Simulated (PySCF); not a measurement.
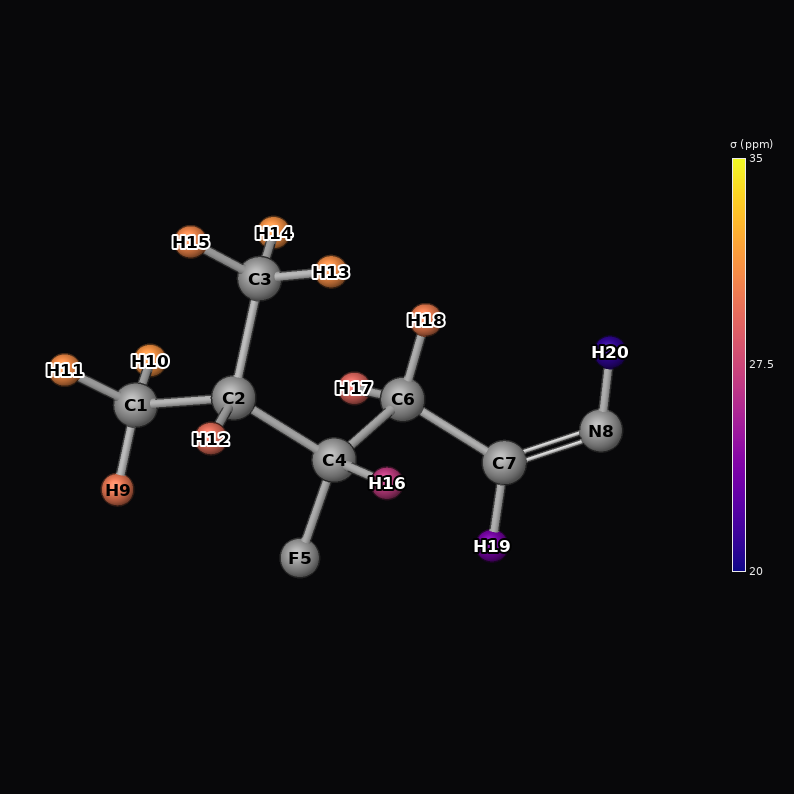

Atoms are coloured by their isotropic NMR shieldings (H only, the others grey). Geometry: an image of a reaction path computed with GFN2-xTB, not a minimum. Level of theory: GIAO PBE0/pcSseg-1 NMR shielding, non-relativistic, gas phase (PySCF 2.14.0).

Give the isotropic NMR shieldings of the H atoms atom by atom.

| atom | σ (ppm) |
| --- | --- |
| H9 | 29.98 |
| H10 | 31.14 |
| H11 | 30.84 |
| H12 | 29.50 |
| H13 | 30.91 |
| H14 | 31.12 |
| H15 | 30.62 |
| H16 | 26.93 |
| H17 | 29.16 |
| H18 | 30.21 |
| H19 | 23.55 |
| H20 | 20.90 |

Run time: the PBE0/pcSseg-1 NMR shielding run behind this (20 atoms in its input) took 39 s on one thread (processor not recorded).
